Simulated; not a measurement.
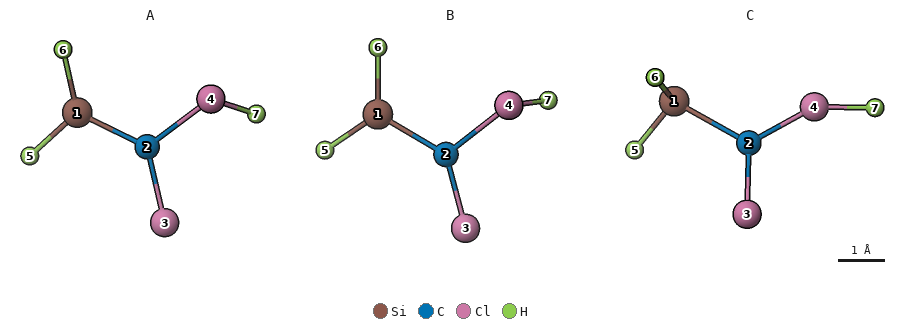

3 geometries from one relaxation of CH3Cl2Si (charge +1), in shuffled order. The picture is a ball-and-stick view, seen face on.



These are results of RKS PBE-D4/def2-SVP, not measurements. (force threshold 0.03 eV/Å; at most 250 steps)

Question: Order the frames from highest to lowest energy.

Answer: C, A, B. They are steps 0, 5, 12, at +3.129 eV, +0.162 eV relative to the last. Over 12 geometry steps the energy falls by 3.129 eV. Largest force component: 4.8 eV/Å at the start, 0.015 eV/Å at the end. The atom that moves furthest after the best rigid fit is H6 (1.12 Å). By element the largest moves are H 1.12 Å, Cl 0.84 Å, Si 0.43 Å, C 0.27 Å. Among the contacts that change: C2–Cl4 1.640 → 1.907 Å, Si1–C2 1.946 → 1.756 Å, C2–Cl3 1.640 → 1.680 Å, Si1–H5 1.474 → 1.486 Å. Among the angles between lasting bonds that change: C2–Cl4–H7 150.3° → 102.3°, C2–Si1–H6 99.2° → 117.8°, Si1–C2–Cl3 120.7° → 133.1°. Among other motions, groups turn about C2–Cl4 by about 55°. Cost: 22 s on 2 threads of Arm Neoverse V2, with other jobs on the host.
